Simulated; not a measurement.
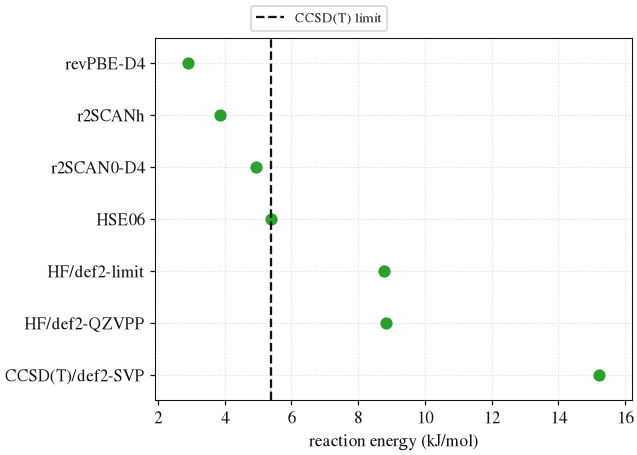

Electronic reaction energy of C₂H₈B₂ (BBCC) + SiH₂ ([SiH2]) [singlet] → C₂H₆Si (CC[SiH]) [singlet] + B₂H₄ (BB) (SMILES in brackets) at several levels (functionals in def2-TZVPP unless a basis is named), isolated molecules at PBE0-D4 triple-zeta geometries, minima by their frequencies, no zero-point or thermal terms. The line is frozen-core CCSD(T) at the basis limit (MP2 extrapolated from triple and quadruple zeta, plus CCSD(T) less MP2 in a smaller set). No dispersion term is added to r2SCANh and HSE06. The distance of CCSD(T)/def2-SVP to the limit includes basis error.

> What range do the values span, the line included?

From 2.9 kJ/mol (revPBE-D4) to 15.2 kJ/mol (CCSD(T)/def2-SVP).

> Give the values.

| level | kJ/mol | less CCSD(T) limit |
| --- | --- | --- |
| revPBE-D4 | 2.9 | −2.5 |
| r2SCANh | 3.9 | −1.5 |
| r2SCAN0-D4 | 4.9 | −0.5 |
| HSE06 | 5.4 | 0.0 |
| HF/def2-limit | 8.8 | 3.4 |
| HF/def2-QZVPP | 8.8 | 3.5 |
| CCSD(T)/def2-SVP | 15.2 | 9.8 |
| CCSD(T) limit | 5.4 | 0.0 |

Known limits of this run: one conformer of each flexible molecule.
